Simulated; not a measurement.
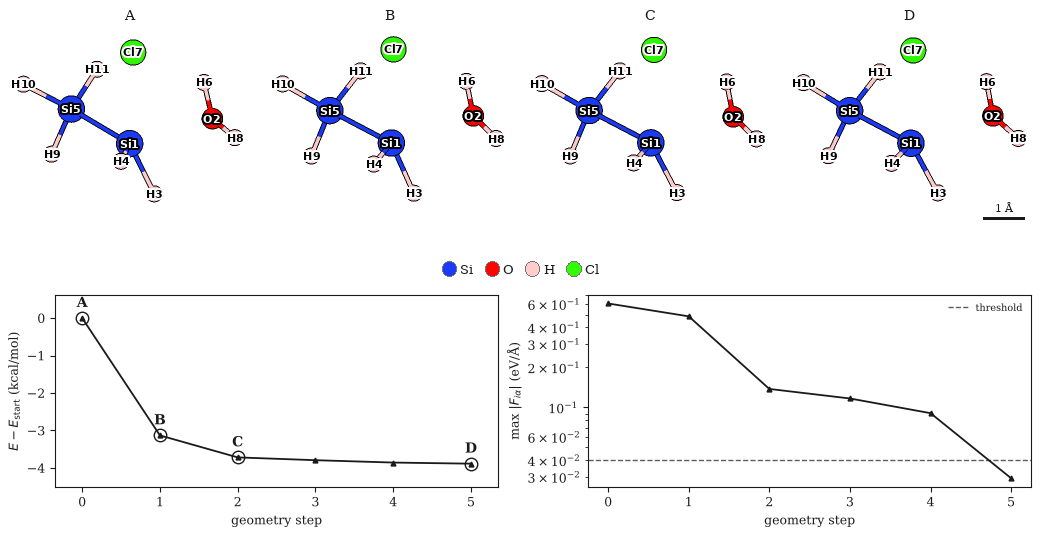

Frames of a constrained relaxation of Si2H7OCl, marked on the history of the run. A ball-and-stick model, seen at a tilt.

The reaction that was planned forms Si1–Cl7, O2–H6 and breaks Si1–O2, H6–Cl7 (atoms numbered from 1 in input order).

Level of theory: RKS PBE0-D4/def2-SVP.

The input:
```yaml
crystal:
  periodic: [false, false, false]
  atoms:
    - {symbol: Si, position_ang: [-0.026100, 0.101400, -0.751200]}
    - {symbol: O, position_ang: [-1.435000, 1.479300, 0.062000]}
    - {symbol: H, position_ang: [-1.259700, -0.385600, -1.431400]}
    - {symbol: H, position_ang: [0.603800, 0.819200, -1.856300]}
    - {symbol: Si, position_ang: [0.719200, -1.610900, 0.613400]}
    - {symbol: H, position_ang: [-0.747800, 1.930800, 0.605000]}
    - {symbol: Cl, position_ang: [1.245300, 1.650100, 0.661700]}
    - {symbol: H, position_ang: [-1.768500, 2.100800, -0.591500]}
    - {symbol: H, position_ang: [0.287200, -2.889800, 0.034100]}
    - {symbol: H, position_ang: [2.180800, -1.659900, 0.672800]}
    - {symbol: H, position_ang: [0.200900, -1.535400, 1.981400]}
basis:
  gaussian: {orbitals: def2-SVP}
hamiltonian: {xc: pbe0, dispersion: d4}
relax: {f_tol: 0.04, max_steps: 150, escape_saddle: false, constraints: [{distance: [0, 6]}, {distance: [1, 5]}, {distance: [0, 1]}, {distance: [5, 6]}]}
```

Launched with:
```bash
dft run in.yaml --threads 3 --pin off --events-out ev --progress --plain --max-ram 6092MiB
```

Q: What happens along the run?

A: The energy falls by 3.89 kcal/mol in 5 geometry steps. The largest force component left free by the constraints goes from 0.61 to 0.029 eV/Å. The atom that moves furthest after the best rigid fit is H4 (0.24 Å). Largest moves by element: H 0.24 Å, Cl 0.11 Å, O 0.07 Å, Si 0.06 Å. Near-neighbour distances that change, for instance: Si1–H4 1.461 → 1.492 Å, Si5–H9 1.469 → 1.499 Å, Si1–Si5 2.313 → 2.335 Å, Si1–H3 1.491 → 1.511 Å. Bond angles that change, for instance: H4–Si1–Si5 132.2° → 120.7°, Si1–Si5–H11 113.5° → 107.1°, H9–Si5–H10 106.3° → 109.6°. The run took of the order of 30 core-seconds on a shared host. From step 0 to 1: H4 moves most (0.19 Å), energy −3.13 kcal/mol. From step 1 to 2: H3 moves most (0.08 Å), energy −0.59 kcal/mol. From step 2 to 5: H8 moves most (0.07 Å), energy −0.17 kcal/mol.

```tsv
step	E − E(0), kcal/mol	largest force component, eV/Å
0	0.00	0.6057
1	-3.13	0.4847
2	-3.72	0.1378
3	-3.79	0.1168
4	-3.86	0.0906
5	-3.89	0.0293
```

Hardware: 3 threads of Intel Xeon at 2.3 GHz. The machine was shared with other jobs. The program was a development build.
